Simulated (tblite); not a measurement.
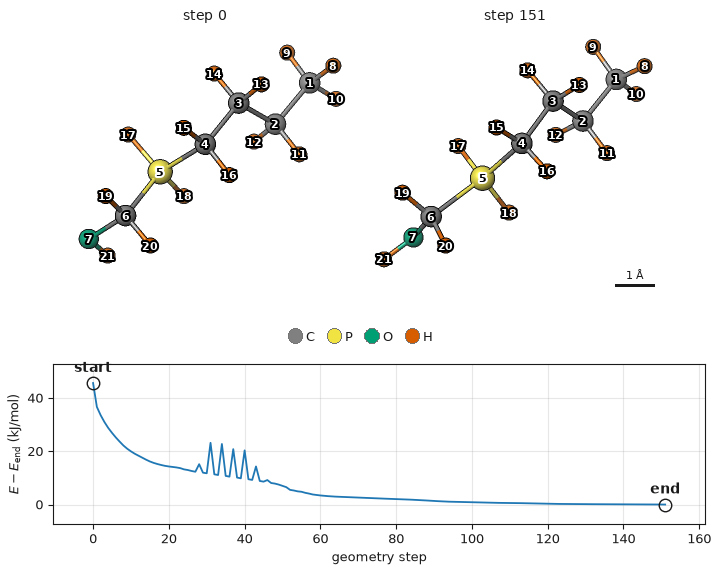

First and last geometry of a relaxation of C$_{5}$H$_{14}$OP (charge +1), with the history of the run. Style: ball-and-stick. Shown from a free direction.

Computed with GFN2-xTB geometry optimisation, gas phase (tblite). 

### What do the curves and the structures tell?

It converged. Over 151 geometry steps the energy falls by 45.6 kJ/mol. The atom that moves furthest after the best rigid fit is H21 (0.94 Å). By element the largest moves are H 0.94 Å, O 0.65 Å, P 0.39 Å, C 0.25 Å. Some distances before and after: P5–H17 1.413 → 1.372 Å, P5–C6 1.786 → 1.824 Å, C3–C4 1.510 → 1.532 Å, C4–P5 1.796 → 1.816 Å. Among the angles between lasting bonds that change: C4–P5–C6 102.8° → 115.7°, P5–C6–O7 105.7° → 96.6°, C6–P5–H18 112.4° → 103.5°. Among other motions, groups turn about C6–O7 by about 125°.

| step | E − E(0), kJ/mol |
| --- | --- |
| 0 | 0.00 |
| 1 | -8.96 |
| 2 | -12.07 |
| 3 | -14.64 |
| 4 | -16.85 |
| 5 | -18.70 |
| 6 | -20.41 |
| 7 | -21.96 |
| 8 | -23.43 |
| 9 | -24.63 |
| 10 | -25.64 |
| 17 | -30.39 |
| 25 | -32.63 |
| 32 | -34.25 |
| 40 | -25.26 |
| 47 | -37.51 |
| 55 | -40.79 |
| 62 | -42.43 |
| 69 | -42.92 |
| 77 | -43.38 |
| 84 | -43.76 |
| 92 | -44.40 |
| 99 | -44.70 |
| 106 | -44.94 |
| 114 | -45.09 |
| 121 | -45.31 |
| 129 | -45.43 |
| 136 | -45.47 |
| 144 | -45.53 |
| 151 | -45.58 |

The GFN2-xTB geometry optimisation behind this (21 atoms in its input) took 1.1 s of wall time on one thread of Intel Xeon Platinum 8488C, with a peak memory of 0.18 GiB. The host was shared, so the time is rough.
